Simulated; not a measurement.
Run report: C4H8O, geometry relaxation

The run: geometry relaxation of C4H8O, SMILES CC(C)C=O. Method and program: RKS PBE-D4/def2-SVP.

Figures and captions count atoms from 1; the log counts them from 0 in places.

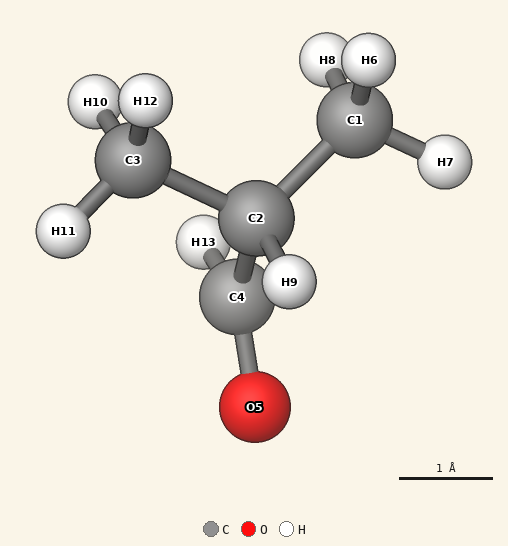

**Figure 1.** The input geometry (ball-and-stick view, seen at a tilt; atoms are numbered from 1 in the order of the input).

**The input**
```yaml
crystal:
  periodic: [false, false, false]
  atoms:
    - { symbol: C, position_ang: [1.38576074, -0.89013109, 0.61379041] }
    - { symbol: C, position_ang: [0.17347046, -0.46543885, -0.23053271] }
    - { symbol: C, position_ang: [-1.00345624, -1.4413782, -0.07112853] }
    - { symbol: C, position_ang: [-0.26702974, 0.92804609, 0.18723045] }
    - { symbol: O, position_ang: [-0.29070036, 1.90761997, -0.52766444] }
    - { symbol: H, position_ang: [1.70888197, -1.91529623, 0.34088957] }
    - { symbol: H, position_ang: [2.24819109, -0.20924497, 0.46686461] }
    - { symbol: H, position_ang: [1.13623539, -0.89689229, 1.69631866] }
    - { symbol: H, position_ang: [0.46313688, -0.39265907, -1.30004456] }
    - { symbol: H, position_ang: [-1.35741976, -1.47226229, 0.98143974] }
    - { symbol: H, position_ang: [-1.86261424, -1.15763095, -0.71169799] }
    - { symbol: H, position_ang: [-0.69513993, -2.46995279, -0.34834698] }
    - { symbol: H, position_ang: [-0.59306627, 0.99035066, 1.27742177] }
basis:
  gaussian: { orbitals: def2-SVP }
hamiltonian:
  xc: pbe
  dispersion: d4
relax:
  f_tol: 0.004
  max_steps: 150
```

Machine: 4 threads of Arm Neoverse N1, 98 GiB of memory available, shared host.

Command:
```bash
dft run input.yaml --threads 4 --pin off --max-ram 10240MiB --backend cpu --events-out ev --progress --plain --runs-dir out
```

**The program's output**
```
The last accepted step is kept in [file] (removed where the run ends without a failure and the disk answers)
Engine: dft, aarch64-unknown-linux-gnu
Functional definition: PBE
  parameter kappa = 0.804
  parameter beta = 0.06672455060314922
  exchange = pbe_x(kappa = kappa, mu = beta*pi^2/3)
  correlation = pbe_c(beta = beta)
1239 factors; their error is unknown
mean field evaluation 1: about -6301.4286 eV, gradient 6.8e1 eV
mean field evaluation 2: about -6284.7815 eV, gradient 1.1e2 eV
mean field evaluation 4: about -6312.4652 eV, gradient 1.1e1 eV
mean field evaluation 8: about -6312.6962 eV, gradient 1.3e-1 eV
mean field evaluation 16: about -6312.6398 eV, gradient 1.5e-4 eV
mean field -6312.63982213 eV, -231.9852346023 hartree, gradient 3.3e-5 eV, S^2 0.000000; 0 other end points of the search recorded, 0 dependent functions left out
the calculation of the forces begins
reference -6312.63985304 eV, -231.9852357381 hartree; 20, 20 occupied and 90, 90 virtual orbitals, 1239 factors
relax step   1: F+E_penalty+E_count = -6312.86573749 eV  Δ(F+E_penalty+E_count) = +0.000e0 eV  max|allowed force component| = 1.822e-2 eV/Å  Δτ_max = 0.0000 Å  (27 SCF iters, accepted)
these checks for a lower state are left out or cut short: starts, cluster_reference, orbital_swaps, neighbouring_geometries, increment
1239 factors; their error is unknown
mean field -6312.63978350 eV, -231.9852331825 hartree, gradient 8.9e-6 eV, S^2 0.000000; 0 other end points of the search recorded, 0 dependent functions left out
the calculation of the forces begins
reference -6312.63981440 eV, -231.9852343181 hartree; 20, 20 occupied and 90, 90 virtual orbitals, 1239 factors
relax step   2: F+E_penalty+E_count = -6312.86572231 eV  Δ(F+E_penalty+E_count) = +1.518e-5 eV  max|allowed force component| = 3.708e-2 eV/Å  Δτ_max = 0.0028 Å  (31 SCF iters, rejected (line search))
these checks for a lower state are left out or cut short: starts, cluster_reference, orbital_swaps, neighbouring_geometries, increment
1239 factors; their error is unknown
mean field -6312.63983569 eV, -231.9852351008 hartree, gradient 1.2e-5 eV, S^2 0.000000; 0 other end points of the search recorded, 0 dependent functions left out
the calculation of the forces begins
reference -6312.63986660 eV, -231.9852362364 hartree; 20, 20 occupied and 90, 90 virtual orbitals, 1239 factors
relax step   3: F+E_penalty+E_count = -6312.86576875 eV  Δ(F+E_penalty+E_count) = -3.126e-5 eV  max|allowed force component| = 4.577e-3 eV/Å  Δτ_max = 0.0012 Å  (23 SCF iters, accepted)
these checks for a lower state are left out or cut short: starts, cluster_reference, orbital_swaps, neighbouring_geometries, increment
1239 factors; their error is unknown
mean field evaluation 32: about -6312.6984 eV, gradient 2.9e-1 eV
mean field -6312.63983329 eV, -231.9852350126 hartree, gradient 2.3e-5 eV, S^2 0.000000; 0 other end points of the search recorded, 0 dependent functions left out
the calculation of the forces begins
reference -6312.63986419 eV, -231.9852361481 hartree; 20, 20 occupied and 90, 90 virtual orbitals, 1239 factors
relax step   4: F+E_penalty+E_count = -6312.86577136 eV  Δ(F+E_penalty+E_count) = -2.610e-6 eV  max|allowed force component| = 1.934e-3 eV/Å  Δτ_max = 0.0004 Å  (21 SCF iters, accepted)
```

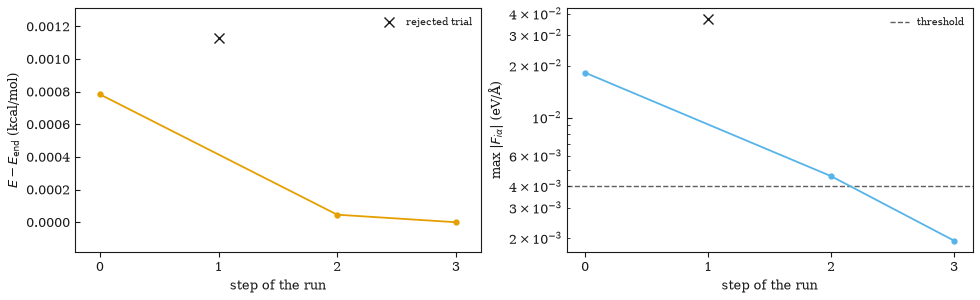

**Figure 2.** Progress of the relaxation, step by step (the first geometry is step 0 here and step 1 in the log). The energy falls by next to nothing (0.0 kcal/mol) in 3 geometry steps. The largest force component goes from 0.018 to 0.0019 eV/Å. The line search rejected the trial step at point 1 (counted from 0) and went back. The atoms keep their places after the best rigid fit (all moves are under 0.005 Å).

```
1239 factors; their error is unknown
mean field -6312.63983329 eV, -231.9852350126 hartree, gradient 2.3e-5 eV, S^2 0.000000; 1 other end points of the search recorded, 0 dependent functions left out
the calculation of the forces begins
reference -6312.63986419 eV, -231.9852361481 hartree; 20, 20 occupied and 90, 90 virtual orbitals, 1239 factors
Total energy: -6312.86580226 eV, -231.9935392190 hartree
Atom 0 at     1.385162    -0.890448     0.613810 Å, force     0.001372    -0.000068     0.000406 eV/Å
Atom 1 at     0.173548    -0.464999    -0.231116 Å, force     0.000081     0.001376     0.000140 eV/Å
Atom 2 at    -1.002897    -1.441350    -0.070829 Å, force    -0.001602    -0.000630    -0.000497 eV/Å
Atom 3 at    -0.267742     0.927984     0.187166 Å, force     0.000839     0.000781     0.001587 eV/Å
Atom 4 at    -0.291097     1.908160    -0.526894 Å, force    -0.000403    -0.000146    -0.000362 eV/Å
Atom 5 at     1.707691    -1.915816     0.341409 Å, force    -0.000463     0.000176     0.000164 eV/Å
Atom 6 at     2.247585    -0.210029     0.465812 Å, force     0.000102    -0.000320    -0.000167 eV/Å
Atom 7 at     1.136256    -0.896324     1.696447 Å, force     0.000035     0.000425    -0.000372 eV/Å
Atom 8 at     0.463187    -0.391925    -1.300615 Å, force    -0.000080    -0.000146     0.000203 eV/Å
Atom 9 at    -1.357856    -1.471615     0.981391 Å, force     0.000024     0.000471    -0.000246 eV/Å
Atom 10 at    -1.861248    -1.157973    -0.712370 Å, force     0.000121    -0.000286     0.000000 eV/Å
Atom 11 at    -0.694148    -2.469916    -0.347131 Å, force     0.000084     0.000302     0.000504 eV/Å
Atom 12 at    -0.592191     0.989379     1.277460 Å, force    -0.000109    -0.001934    -0.001359 eV/Å
Dipole moment:     0.058249    -0.496134     0.197945 e Å
```

**Trajectory as extended XYZ (Å, eV, eV/Å), 4 frames, from step=1 to step=4**
```
13
Properties=species:S:1:pos:R:3:forces:R:3 step=1 energy=-6312.86574
C     1.3858   -0.8901    0.6138   -0.0034  -0.0108   0.0071
C     0.1735   -0.4654   -0.2305    0.0071   0.0115  -0.0124
C    -1.0035   -1.4414   -0.0711    0.0018  -0.0044   0.0094
C    -0.2670    0.9280    0.1872   -0.0182  -0.0001   0.0045
O    -0.2907    1.9076   -0.5277    0.0045  -0.0002   0.0017
H     1.7089   -1.9153    0.3409   -0.0005   0.0029   0.0016
H     2.2482   -0.2092    0.4669   -0.0071  -0.0013  -0.0032
H     1.1362   -0.8969    1.6963    0.0032  -0.0004   0.0000
H     0.4631   -0.3927   -1.3000   -0.0002   0.0026  -0.0008
H    -1.3574   -1.4723    0.9814   -0.0024  -0.0017  -0.0011
H    -1.8626   -1.1576   -0.7117    0.0076   0.0023   0.0015
H    -0.6951   -2.4700   -0.3483   -0.0004   0.0036   0.0015
H    -0.5931    0.9904    1.2774    0.0082  -0.0041  -0.0099
13
Properties=species:S:1:pos:R:3:forces:R:3 step=2 energy=-6312.86572 accepted=F
C     1.3847   -0.8904    0.6139    0.0034   0.0051   0.0006
C     0.1733   -0.4650   -0.2313   -0.0117  -0.0026  -0.0009
C    -1.0028   -1.4417   -0.0709   -0.0031  -0.0042  -0.0034
C    -0.2690    0.9278    0.1867    0.0371   0.0098   0.0151
O    -0.2901    1.9085   -0.5268   -0.0119  -0.0034  -0.0036
H     1.7077   -1.9156    0.3414   -0.0020   0.0013  -0.0004
H     2.2470   -0.2096    0.4660    0.0002  -0.0011   0.0007
H     1.1357   -0.8964    1.6965   -0.0002   0.0006  -0.0011
H     0.4631   -0.3918   -1.3007   -0.0008  -0.0008   0.0004
H    -1.3578   -1.4721    0.9814    0.0007   0.0010  -0.0010
H    -1.8613   -1.1584   -0.7123    0.0002  -0.0014   0.0005
H    -0.6939   -2.4701   -0.3473   -0.0010   0.0008   0.0007
H    -0.5904    0.9900    1.2780   -0.0108  -0.0052  -0.0076
13
Properties=species:S:1:pos:R:3:forces:R:3 step=3 energy=-6312.86577
C     1.3852   -0.8904    0.6138    0.0011  -0.0015   0.0018
C     0.1735   -0.4651   -0.2310    0.0001   0.0028  -0.0022
C    -1.0030   -1.4414   -0.0709   -0.0016  -0.0018   0.0009
C    -0.2677    0.9280    0.1871    0.0013   0.0017   0.0046
O    -0.2908    1.9081   -0.5271   -0.0008  -0.0006  -0.0005
H     1.7080   -1.9157    0.3412   -0.0008   0.0011   0.0004
H     2.2475   -0.2098    0.4661   -0.0013  -0.0007  -0.0006
H     1.1361   -0.8966    1.6964    0.0006   0.0004  -0.0006
H     0.4631   -0.3921   -1.3005   -0.0002   0.0002   0.0001
H    -1.3577   -1.4719    0.9814   -0.0003   0.0002  -0.0007
H    -1.8616   -1.1579   -0.7121    0.0016  -0.0001   0.0004
H    -0.6943   -2.4700   -0.3475   -0.0001   0.0013   0.0008
H    -0.5921    0.9898    1.2775    0.0004  -0.0031  -0.0045
13
Properties=species:S:1:pos:R:3:forces:R:3 step=4 energy=-6312.86577
C     1.3852   -0.8904    0.6138    0.0014  -0.0001   0.0004
C     0.1735   -0.4650   -0.2311    0.0001   0.0014   0.0001
C    -1.0029   -1.4413   -0.0708   -0.0016  -0.0006  -0.0005
C    -0.2677    0.9280    0.1872    0.0008   0.0008   0.0016
O    -0.2911    1.9082   -0.5269   -0.0004  -0.0001  -0.0004
H     1.7077   -1.9158    0.3414   -0.0005   0.0002   0.0002
H     2.2476   -0.2100    0.4658    0.0001  -0.0003  -0.0002
H     1.1363   -0.8963    1.6964    0.0000   0.0004  -0.0004
H     0.4632   -0.3919   -1.3006   -0.0001  -0.0001   0.0002
H    -1.3579   -1.4716    0.9814    0.0000   0.0005  -0.0002
H    -1.8612   -1.1580   -0.7124    0.0001  -0.0003   0.0000
H    -0.6941   -2.4699   -0.3471    0.0001   0.0003   0.0005
H    -0.5922    0.9894    1.2775   -0.0001  -0.0019  -0.0014
```

**Results in brief**

```tsv
quantity	value
outcome	converged
total energy	−6312.8658 eV
mean-field energy	−6312.6399 eV
SCF solution under orbital rotations	stable
largest force (length of the vector) at the end	0.002 eV/Å
wall time	8.4 s (CPU time 31 s)
peak memory	0.14 GiB
```
